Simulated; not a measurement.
# Geometry relaxation of Si2O3 (part 1 of 4)

The run: geometry relaxation of Si2O3 (slab, 5 atoms in the cell). Method and program: DFT PBE+D3(BJ), scalar-relativistic, plane waves, PAW, PAW set soft_1, spin-polarised.

The input holds or restrains some coordinates. Forces given for the steps count only the free coordinates. Figures and captions count atoms from 1; the log counts them from 0 in places.

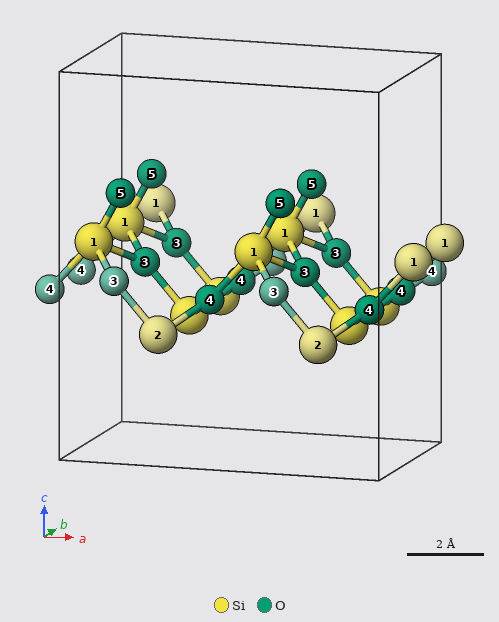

Figure 1. The starting structure (ball-and-stick view of the 2 × 2 repeat of the cell, with the vacuum cut short, seen slightly off an axis; neighbours outside the cell are drawn fainter; atoms are numbered from 1 in the order of the input). An atom can appear more than once, as a periodic image. Near neighbours in the periodic cell (some may lie outside the picture): Si has 4 O at 1.54 to 1.83 Å; Si has 3 O at 1.83 Å; O has 3 Si at 1.83 Å; O has 1 Si at 1.54 Å.

## Input file
```yaml
crystal:
  lattice:
    - [4.4348229101, 0.0, 0.0]
    - [0.0, 2.6747402367, 0.0]
    - [0.0, 0.0, 17.6071906016]
  atoms:
    - { symbol: Si, position: [0.167983186, 0.25, 0.3468577549] }
    - { symbol: Si, position: [0.667983186, 0.75, 0.2271799114] }
    - { symbol: O, position: [0.392016814, 0.75, 0.304483056] }
    - { symbol: O, position: [0.892016814, 0.25, 0.2695546102] }
    - { symbol: O, position: [0.3346498527, 0.25, 0.4236749416], spin: 2.0 }
basis:
  ecutwfc: 420
kpoints:
  mp_grid: { grid: [6, 10, 1] }
hamiltonian:
  xc: pbe
  pseudopotentials: { kind: paw, paw: { folder: soft_1 } }
  dispersion: d3bj
scf:
  occupations: { method: gaussian, width: 0.05 }
output:
  forces: true
  eigenvalues: true
  populations: true
  write_density: true
  write_potential: true
  elf: true
  volumetric_format: npy
magnetization:
  spin_polarized: true
relax:
  adjacent_minimum: "off"
  f_tol: 0.025
  max_steps: 16
  constraints: [{ sites: [0, 1, 2, 3] }, { sites: [4], fix: xy }]
efield:
  axis: 3
  dipole_correction: true
  ramp_width: 0.04
```

Machine: 1 thread of Arm Neoverse V1, 24 GiB of memory available, shared host.

Run as:
```bash
dft run input.yaml --threads 1 --pin off --max-ram 3072MiB --backend cpu --events-out ev --progress --plain --runs-dir out
```

## Output
```
Engine: dft, aarch64-unknown-linux-gnu
Pseudopotentials: kind: paw
Pseudopotential: Si, paw, valence charge 4, recommended cutoff 420 eV (normal), [file]
Pseudopotential: O, paw, valence charge 6, recommended cutoff 420 eV (normal), [file]
Functional definition: PBE
  parameter kappa = 0.804
  parameter beta = 0.06672455060314922
  exchange = pbe_x(kappa = kappa, mu = beta*pi^2/3)
  correlation = pbe_c(beta = beta)
Crystal: 5 atoms, lattice volume = 208.856 Å³
Basis set: ecut = 420 eV, 4149 PW (Γ), exchange–correlation on 60×36×240 points (8 copies of the dense FFT grid, shifted against one another)
Bands: 19, of which v1, the nominal top of the filled ones, is band 13 counted from 1 (12 counted from 0)
Symmetry: 2 space group operations
k-points: 24 of 60 (time reversal used)
Non-local potential: Si, projectors of the file, l = 0: 2, l = 1: 2, l = 2: 1
Non-local potential: O, projectors of the file, l = 0: 2, l = 1: 2, l = 2: 1
PAW form: soft (Blöchl's): semilocal exchange-correlation on the pseudo side does not see the compensation charge
PAW one-centre angular grid: Si, 110 points (default); XC on 64 Gauss nodes
PAW one-centre angular grid: O, 110 points (default); XC on 64 Gauss nodes
Initial density: superposition of atomic densities (neutral atoms: chi_scale 0, normalization atom)
Starting moments: Σ|m| = 2 μB on 1 of 5 sites
Initial wavefunctions: pseudopotential atomic-orbital guess
Functional: x = pbe(κ = 0.804, μ = 0.2195149727645171), c = pbe(β = 0.06672455060314922)
SCF iter   1: F=—  HF=-2977.280359 eV  |F-HF|=—  |Δ(HF+E_count)|=         —  Δρ=7.44e-2 (↑3.44e-2 ↓7.44e-2)  dr2=2.09e1  dr2_m=2.73e0  M=0.198 μB ∫|m|=0.428 μB  β_m=0.30  ethr=3.10e-3  p=0.000 e·Å  D=6.45e-8 V/Å  ΔV_dip=-0.00 eV  dr2_dipole=1.55e0  V_vac-E_F(+/−)=6.60/6.60 eV  ⟨swp⟩=10.3  Hψ=7038  notcnv=0
efield: sawtooth ramp at fractional position 0.8054 (placed from the atoms, in the widest stretch of the axis that holds none; the zero of the levels goes with the place), width 0.0400; the density the first Hamiltonian is built on has a dipole p = 0.000 e·Å; the dipole correction subtracts the counter field D = 6.45e-8 V/Å, which shifts the + side's vacuum level by -0.00 eV against the − side's; the planar-averaged density in the ramp window peaks in size at 1.2e-6 e/Å³
preconditioner: auto → LDOS  [metal: Δε(μ)=0.035 eV  Ē_g=11.978 eV  σ=0.050 eV  W_gap=0.36  n_scr=24 (ndim 8)  ℏωp=11.5 eV  f_vac=0.622  D(μ)=2.17/eV (n_scr^D=6)]
spin=Collinear: LDOS preconditioning applied to the charge; magnetization (m = ρ↑ − ρ↓) channel mixes plain (no charge-response kernel on spin).
SCF iter   2: F=—  HF=-2975.246992 eV  |F-HF|=—  |Δ(HF+E_count)|=    2.03e0  Δρ=5.16e-2 (↑2.26e-2 ↓5.16e-2)  dr2=1.06e1  dr2_m=1.35e0  M=0.029 μB ∫|m|=0.332 μB  β_m=0.30  ethr=3.10e-3  p=-0.057 e·Å  D=-4.91e-2 V/Å  ΔV_dip=0.87 eV  dr2_dipole=7.15e-1  V_vac-E_F(+/−)=7.07/6.20 eV  ⟨swp⟩=3.0  Hψ=2172  notcnv=0  defer=83  κ⁻¹=1.0e0(r=1)
SCF iter   3: F=—  HF=-2973.152097 eV  |F-HF|=—  |Δ(HF+E_count)|=    2.09e0  Δρ=2.23e-2 (↑2.23e-2 ↓1.89e-2)  dr2=9.50e-1  dr2_m=3.89e-1  M=0.214 μB ∫|m|=0.479 μB  β_m=0.30  ethr=3.10e-3  p=-0.197 e·Å  D=-1.70e-1 V/Å  ΔV_dip=3.00 eV  dr2_dipole=1.35e-9  V_vac-E_F(+/−)=7.81/4.81 eV  ⟨swp⟩=4.9  Hψ=2663  notcnv=0  defer=83  κ⁻¹=3.0e-2(r=2)
SCF iter   4: F=—  HF=-2973.126796 eV  |F-HF|=—  |Δ(HF+E_count)|=   2.53e-2  Δρ=1.47e-2 (↑1.42e-2 ↓1.47e-2)  dr2=3.96e-1  dr2_m=2.48e-1  M=0.192 μB ∫|m|=0.398 μB  β_m=0.30  ethr=3.10e-3  p=-0.213 e·Å  D=-1.85e-1 V/Å  ΔV_dip=3.25 eV  dr2_dipole=1.28e-3  V_vac-E_F(+/−)=7.82/4.57 eV  ⟨swp⟩=2.4  Hψ=1519  notcnv=0  defer=77  κ⁻¹=1.3e-2(r=3)
SCF iter   5: F=—  HF=-2973.181304 eV  |F-HF|=—  |Δ(HF+E_count)|=   5.45e-2  Δρ=9.34e-3 (↑8.72e-3 ↓9.34e-3)  dr2=1.24e-1  dr2_m=1.46e-1  M=0.157 μB ∫|m|=0.379 μB  β_m=0.30  ethr=1.52e-3  p=-0.258 e·Å  D=-2.23e-1 V/Å  ΔV_dip=3.93 eV  dr2_dipole=1.73e-2  V_vac-E_F(+/−)=8.08/4.15 eV  ⟨swp⟩=3.3  Hψ=1768  notcnv=0  defer=77  κ⁻¹=8.3e-4(r=4)
SCF iter   6: F=—  HF=-2973.213290 eV  |F-HF|=—  |Δ(HF+E_count)|=   3.20e-2  Δρ=7.97e-3 (↑7.11e-3 ↓7.97e-3)  dr2=1.50e-1  dr2_m=9.62e-2  M=0.122 μB ∫|m|=0.341 μB  β_m=0.30  ethr=4.77e-4  p=-0.261 e·Å  D=-2.26e-1 V/Å  ΔV_dip=3.97 eV  dr2_dipole=1.92e-2  V_vac-E_F(+/−)=8.09/4.11 eV  ⟨swp⟩=1.3  Hψ=1259  notcnv=0  defer=73  κ⁻¹=3.9e-5(r=5)
SCF iter   7: F=—  HF=-2973.259567 eV  |F-HF|=—  |Δ(HF+E_count)|=   4.63e-2  Δρ=1.15e-2 (↑5.33e-3 ↓1.15e-2)  dr2=2.26e-1  dr2_m=1.14e-1  M=0.000 μB ∫|m|=0.239 μB  β_m=0.30  ethr=4.77e-4  p=-0.238 e·Å  D=-2.06e-1 V/Å  ΔV_dip=3.63 eV  dr2_dipole=1.69e-2  V_vac-E_F(+/−)=8.14/4.51 eV  ⟨swp⟩=4.2  Hψ=1406  notcnv=0  defer=73  κ⁻¹=2.0e-5(r=6)
SCF iter   8: F=—  HF=-2973.263787 eV  |F-HF|=—  |Δ(HF+E_count)|=   4.22e-3  Δρ=8.45e-3 (↑4.29e-3 ↓8.45e-3)  dr2=1.12e-1  dr2_m=6.58e-2  M=0.001 μB ∫|m|=0.207 μB  β_m=0.30  ethr=4.77e-4  p=-0.243 e·Å  D=-2.11e-1 V/Å  ΔV_dip=3.71 eV  dr2_dipole=9.16e-3  V_vac-E_F(+/−)=8.20/4.48 eV  ⟨swp⟩=1.7  Hψ=1365  notcnv=0  defer=75  κ⁻¹=8.9e-6(r=7)
SCF iter   9: F=—  HF=-2973.263771 eV  |F-HF|=—  |Δ(HF+E_count)|=   1.61e-5  Δρ=5.29e-3 (↑3.50e-3 ↓5.29e-3)  dr2=1.86e-2  dr2_m=3.46e-2  M=0.013 μB ∫|m|=0.189 μB  β_m=0.32  ethr=4.31e-4  p=-0.254 e·Å  D=-2.20e-1 V/Å  ΔV_dip=3.87 eV  dr2_dipole=7.06e-4  V_vac-E_F(+/−)=8.27/4.40 eV  ⟨swp⟩=1.9  Hψ=981  notcnv=0  defer=75
Mixer restart at iter 9: flushing history
spin-set hold released at iteration 9 (site moments contracting): the magnetisation degrees of freedom join the quasi-Newton model from the next iteration; the mixer history was flushed
SCF iter  10: F=—  HF=-2973.269144 eV  |F-HF|=—  |Δ(HF+E_count)|=   5.37e-3  Δρ=4.19e-3 (↑2.78e-3 ↓4.19e-3)  dr2=1.15e-2  dr2_m=2.19e-2  M=0.008 μB ∫|m|=0.162 μB  β_m=0.61  ethr=7.17e-5  p=-0.254 e·Å  D=-2.20e-1 V/Å  ΔV_dip=3.87 eV  dr2_dipole=9.62e-4  V_vac-E_F(+/−)=8.28/4.41 eV  ⟨swp⟩=1.8  Hψ=1119  notcnv=0  defer=75
density mixer auto → msr1: a metal under ldos (density of states about μ 0.56 of a free-electron gas's, 24 screened modes)
SCF iter  11: F=—  HF=-2973.279499 eV  |F-HF|=—  |Δ(HF+E_count)|=   1.04e-2  Δρ=7.47e-4 (↑5.09e-4 ↓7.47e-4)  dr2=5.55e-4  dr2_m=6.54e-4  M=0.002 μB ∫|m|=0.061 μB  β_m=0.73  ethr=4.42e-5  p=-0.260 e·Å  D=-2.26e-1 V/Å  ΔV_dip=3.97 eV  dr2_dipole=2.64e-5  V_vac-E_F(+/−)=8.38/4.40 eV  ⟨swp⟩=2.1  Hψ=1584  notcnv=0  defer=75
SCF iter  12: F=—  HF=-2973.280685 eV  |F-HF|=—  |Δ(HF+E_count)|=   1.19e-3  Δρ=3.58e-4 (↑3.58e-4 ↓2.96e-4)  dr2=3.64e-4  dr2_m=1.30e-4  M=0.001 μB ∫|m|=0.033 μB  β_m=0.71  ethr=2.13e-6  p=-0.260 e·Å  D=-2.25e-1 V/Å  ΔV_dip=3.97 eV  dr2_dipole=2.05e-5  V_vac-E_F(+/−)=8.39/4.42 eV  ⟨swp⟩=3.3  Hψ=2063  notcnv=0  defer=76
SCF iter  13: F=—  HF=-2973.280876 eV  |F-HF|=—  |Δ(HF+E_count)|=   1.91e-4  Δρ=1.90e-4 (↑1.86e-4 ↓1.90e-4)  dr2=5.26e-5  dr2_m=5.52e-5  M=0.001 μB ∫|m|=0.022 μB  β_m=0.77  ethr=1.40e-6  p=-0.261 e·Å  D=-2.26e-1 V/Å  ΔV_dip=3.98 eV  dr2_dipole=1.70e-6  V_vac-E_F(+/−)=8.40/4.42 eV  ⟨swp⟩=2.0  Hψ=1521  notcnv=0  defer=76
SCF iter  14: F=—  HF=-2973.280999 eV  |F-HF|=—  |Δ(HF+E_count)|=   1.23e-4  Δρ=7.29e-5 (↑6.27e-5 ↓7.29e-5)  dr2=4.57e-6  dr2_m=7.28e-6  M=0.001 μB ∫|m|=0.008 μB  β_m=0.83  ethr=6.01e-8  p=-0.261 e·Å  D=-2.26e-1 V/Å  ΔV_dip=3.99 eV  dr2_dipole=5.95e-8  V_vac-E_F(+/−)=8.40/4.42 eV  ⟨swp⟩=24.0  Hψ=12450  notcnv=0
SCF iter  15: F=—  HF=-2973.281025 eV  |F-HF|=—  |Δ(HF+E_count)|=   2.69e-5  Δρ=3.09e-5 (↑3.09e-5 ↓1.91e-5)  dr2=5.14e-6  dr2_m=5.91e-7  M=0.000 μB ∫|m|=0.002 μB  β_m=0.88  ethr=1.76e-8  p=-0.261 e·Å  D=-2.26e-1 V/Å  ΔV_dip=3.99 eV  dr2_dipole=7.65e-7  V_vac-E_F(+/−)=8.40/4.42 eV  ⟨swp⟩=19.2  Hψ=9733  notcnv=0
SCF iter  16: F=—  HF=-2973.281027 eV  |F-HF|=—  |Δ(HF+E_count)|=   1.91e-6  Δρ=8.34e-6 (↑8.34e-6 ↓5.17e-6)  dr2=5.26e-7  dr2_m=4.09e-8  M=0.000 μB ∫|m|=0.000 μB  β_m=0.91  ethr=1.76e-8  p=-0.261 e·Å  D=-2.26e-1 V/Å  ΔV_dip=3.99 eV  dr2_dipole=1.01e-7  V_vac-E_F(+/−)=8.40/4.42 eV  ⟨swp⟩=16.0  Hψ=8756  notcnv=0
SCF iter  17: F=-2973.281028 eV  HF=-2973.281028 eV  |F-HF|=2.79e-8  |Δ(HF+E_count)|=   3.82e-7  Δρ=3.59e-6 (↑3.36e-6 ↓3.59e-6)  dr2=8.52e-8  dr2_m=3.66e-9  M=0.000 μB ∫|m|=0.000 μB  ethr=2.02e-9  p=-0.261 e·Å  D=-2.26e-1 V/Å  ΔV_dip=3.98 eV  dr2_dipole=3.53e-9  V_vac-E_F(+/−)=8.40/4.42 eV  ⟨swp⟩=14.8  Hψ=7993  notcnv=0
WARN: the starting moments were not kept: the SCF closed with an absolute magnetisation of 9.3e-5 μB, where they sum to 2 μB in size (1 site). That is at most 0.1 of that sum. Measured as dr2_m measures the in/out step, that magnetisation stands 2.9e-9 eV from none, at or under the dr2_threshold of 1.6e-5 eV: it is no larger than a step whose dr2_m would equal this threshold. The system may hold no moment; this SCF shows only that its start led to no more than that. To try another start: raise the starting moments (crystal.atoms[].spin, magnetization.per_species, magnetization.initial_magnetization, or on a non-collinear deck that types none of these the spinor_matrix: blocks that start its atoms; where the total moment is fixed, keep their sum and leave initial_magnetization as it is; typed ones take the place of any that the run laid by itself, positive ones on a crystal's lanthanoids without a Hubbard term where scf.initial_density.shell_occupations: [] is typed) or, if the notice of its spin-set hold's release reads "site moments contracting" or "site moments show no strong build", lengthen the hold (scf.mixing.spin_hold: { on: { confirm: 4 } }). Each may lead to a state that holds a moment. A second SCF, from the converged charge density, with the starting moments and any scf.initial_density.shell_occupations laid on it anew, would have followed, and was not run: the deck does not ask for one (magnetization.retry_lost_moments is false, the default). To let it run, set magnetization.retry_lost_moments: true and run the deck again, where that key's refused combinations let it; where memory then withholds it, that run's warning says so.
SCF 1 converged in 17 iterations: F = -2973.281028 eV  dr2 = 8.52e-8
  greatest PAW one-centre occupation: 0.884 electrons in one spin orbital (limit 2), on the O atom at site 4 (counted from 0), in its partial waves of l = 0
relax step   1: F+E_penalty+E_count = -2973.28102768 eV  Δ(F+E_penalty+E_count) = +0.000e0 eV  max|allowed force component| = 1.140e0 eV/Å  Δτ_max = 0.0000 Å  (17 SCF iters, dr2 threshold 1.56e-5 eV, accepted)
Initial density: handed on by an earlier stage of this run
Starting moments: Σ|m| = 2 μB on 1 of 5 sites; this step starts from the density that it was given
Initial wavefunctions: those handed on with the density
iter 1 solved again at ethr=6.64e-5 eV; its pass at ethr=3.10e-3 eV (dr2=1.73e-2 eV) is discarded
```
